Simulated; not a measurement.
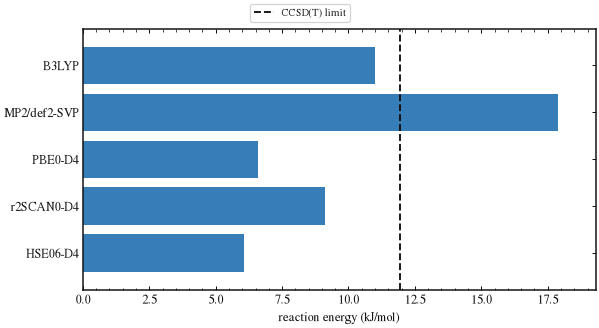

Electronic reaction energy of CH₄OSi (CO[SiH]) [singlet] + HCl (Cl) → SiHCl ([SiH]Cl) [singlet] + CH₄O (CO) (SMILES in brackets) at several levels (functionals in def2-TZVPP unless a basis is named), isolated molecules at PBE0-D4 triple-zeta geometries, minima by their frequencies, no zero-point or thermal terms. The line is frozen-core CCSD(T) at the basis limit (MP2 extrapolated from triple and quadruple zeta, plus CCSD(T) less MP2 in a smaller set). No dispersion term is added to B3LYP. The distance of MP2/def2-SVP to the limit includes basis error. The limit lies 4.6 kJ/mol from CCSD(T)/def2-TZVPP, so the line itself is uncertain by a part of that.

**What do zero-point energy and temperature add?**

Zero-point change 7.9 kJ/mol; at 298.15 K and 1 bar the CCSD(T) limit plus thermal terms gives an enthalpy of reaction of 18.9 and a free energy of 12.0 kJ/mol (harmonic PBE0-D4 modes, ideal gas).

**Give the values.**

```csv
level,kJ/mol,less CCSD(T) limit
B3LYP,11.0,−1.0
MP2/def2-SVP,17.9,5.9
PBE0-D4,6.6,−5.4
r2SCAN0-D4,9.1,−2.8
HSE06-D4,6.1,−5.9
CCSD(T) limit,11.9,0.0
```
